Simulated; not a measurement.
**CH$_{8}$N$_{2}$OSi (SMILES N[SiH2]NCO): density, localisation and related maps**

```yaml
atoms:
  - { symbol: N, position_ang: [-0.9526, -1.0998, 1.8293] }
  - { symbol: Si, position_ang: [-0.1067, -1.1701, 0.3306] }
  - { symbol: N, position_ang: [0.6202, 0.3702, 0.0214] }
  - { symbol: C, position_ang: [0.7337, 1.0483, -1.2334] }
  - { symbol: O, position_ang: [0.1213, 2.3067, -1.2426] }
  - { symbol: H, position_ang: [-1.7214, -0.4597, 1.9880] }
  - { symbol: H, position_ang: [-1.0097, -1.9157, 2.4260] }
  - { symbol: H, position_ang: [-0.9051, -1.4260, -0.9149] }
  - { symbol: H, position_ang: [0.8313, -2.3240, 0.5166] }
  - { symbol: H, position_ang: [1.1010, 0.8388, 0.7841] }
  - { symbol: H, position_ang: [0.3169, 0.3806, -2.0138] }
  - { symbol: H, position_ang: [1.7869, 1.2430, -1.5013] }
  - { symbol: H, position_ang: [-0.7955, 2.1729, -0.9753] }
```

The calculation used RKS PBE0-D4/def2-SVP.

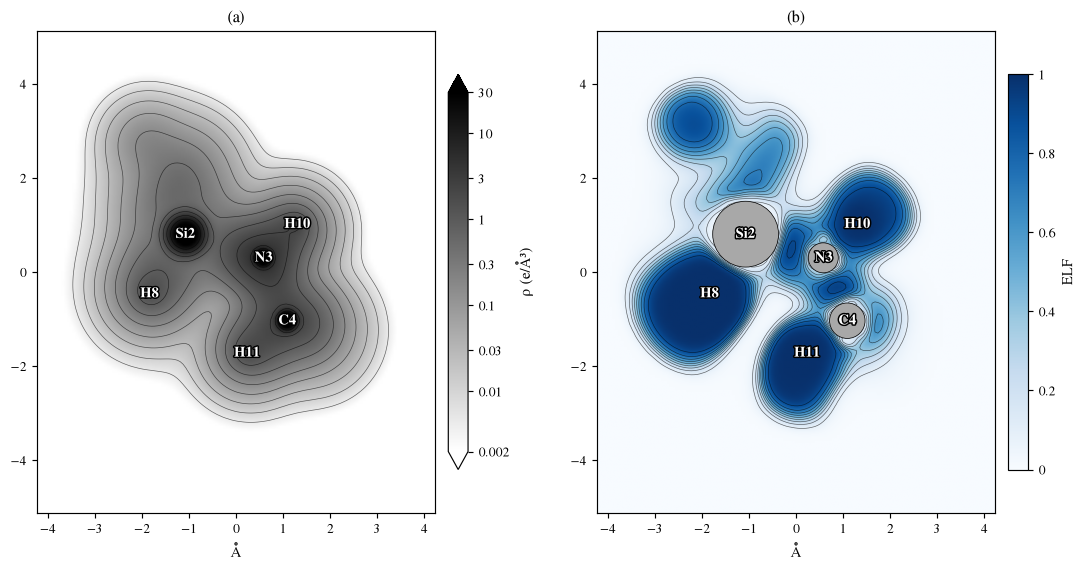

Figure 1. (a) electron density; (b) electron localisation function on the plane of atoms C4, N3 and H10. Grey discs cover the atomic cores in the ELF map.

### What do the fields say about this system?

The section cuts through Si, N, C and H sites.
C–N (1.43 Å): the density is about 2 e/Å³ at the midpoint; the ELF peaks at about 0.95 between the atoms; a shared electron pair.
Si–N (1.73 Å): ρ at the midpoint is about 1.1 e/Å³; the ELF peaks at about 0.90 between the atoms, as expected for a polar covalent bond.
N–H (1.02 Å): ρ is about 2.8 e/Å³ halfway; the ELF climbs to about 1 towards the hydrogen, as it does in any bond to H (an ordinary covalent bond to hydrogen).
C–H (1.11 Å): ρ at the midpoint is about 2 e/Å³; the ELF climbs to about 1 towards the hydrogen: an ordinary covalent bond to hydrogen.
Si–H (1.50 Å): ρ is about 0.76 e/Å³ halfway; the ELF climbs to about 1 towards the hydrogen.

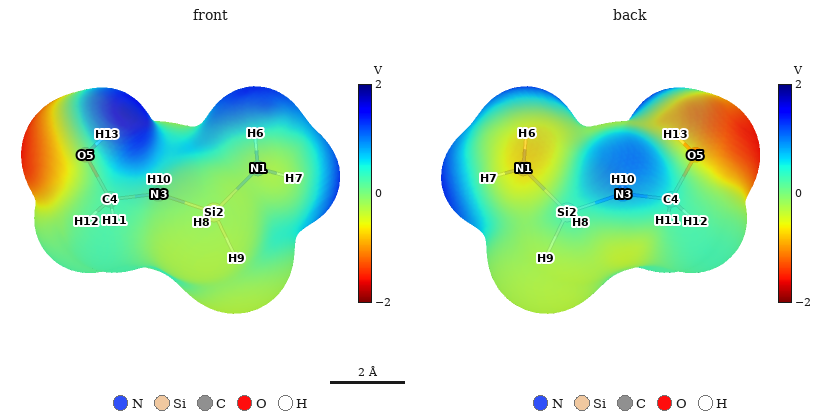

Figure 2. The molecular electrostatic potential painted on the density surface at 0.001 e/bohr³, seen from the front and from behind; the colour scale runs from red (negative) to blue (positive).

### Which sites attract a positive test charge, and which a negative one?

A positive charge is drawn to the negative regions and a negative charge to the positive ones. The most negative region (about −1.6 V) lies over O5, the most positive (about +1.6 V) over H13. O5 is a likely acceptor of a hydrogen bond.

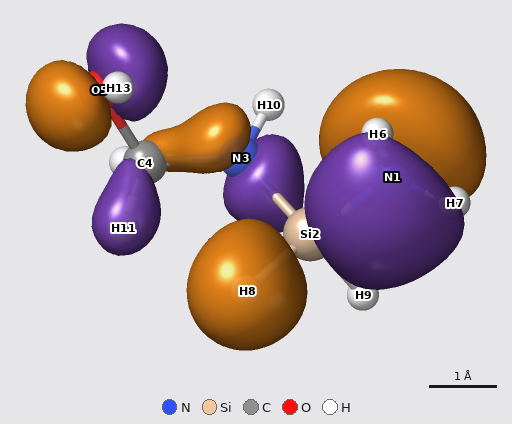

Figure 3. The HOMO−1 at ±0.08 Å⁻³ᐟ² (orange and purple are the two phases), seen at a tilt.

### Describe this orbital and give its energy.

It lies mainly on N1 (about 55 %), O5 (about 10 %) and H8 (about 5 %). Its energy is −7.30 eV.

A run of the PBE0-D4/def2-SVP relaxation behind this (13 atoms in its input) took 97 s of wall time on 2 threads of Arm Neoverse N1, with a peak memory of 0.26 GiB. The command was `dft run input.yaml --threads 2 --pin off --max-ram 3072MiB --backend cpu --events-out ev --progress --plain --runs-dir out`. The host was shared, so the time is rough. The program was a development build.
